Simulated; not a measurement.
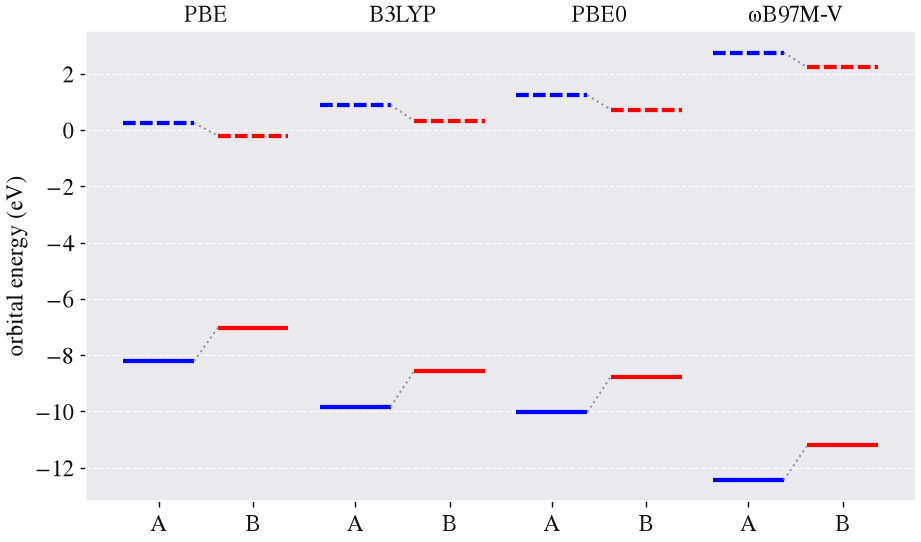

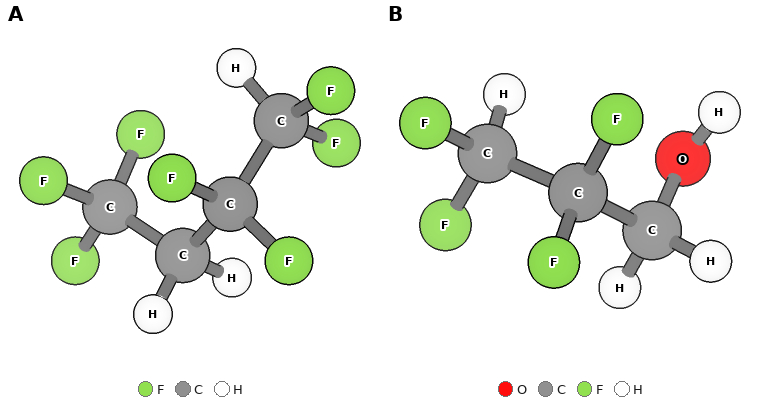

One change: A, C₄H₃F₇ (SMILES FC(F)C(F)(F)CC(F)(F)F), becomes B, C₃H₄F₄O (SMILES OCC(F)(F)C(F)F). CF₃ (bound through C) on C is replaced by OH. HOMO (solid) and LUMO (dashed) computed in def2-TZVPP at PBE0-D4/def2-TZVP geometries, both minima by their frequencies, gas phase. Empty levels above zero depend strongly on the basis.

### What does the change do to HOMO and LUMO?

PBE: the HOMO rises by 1.19 eV, the LUMO falls by 0.46 eV, and the separation goes from 8.47 to 6.82 eV. B3LYP: the HOMO rises by 1.28 eV, the LUMO falls by 0.56 eV, and the separation goes from 10.72 to 8.88 eV. PBE0: the HOMO rises by 1.26 eV, the LUMO falls by 0.52 eV, and the separation goes from 11.27 to 9.49 eV. ωB97M-V: the HOMO rises by 1.24 eV, the LUMO falls by 0.53 eV, and the separation goes from 15.20 to 13.43 eV.

### Do the functionals agree on the effect?

They agree on the direction for both levels; the HOMO shift lies between 1.19 and 1.28 eV and the LUMO shift between −0.56 and −0.46 eV, while the separations themselves differ by up to 6.7 eV between functionals.

Caveats: one conformer of each flexible molecule.
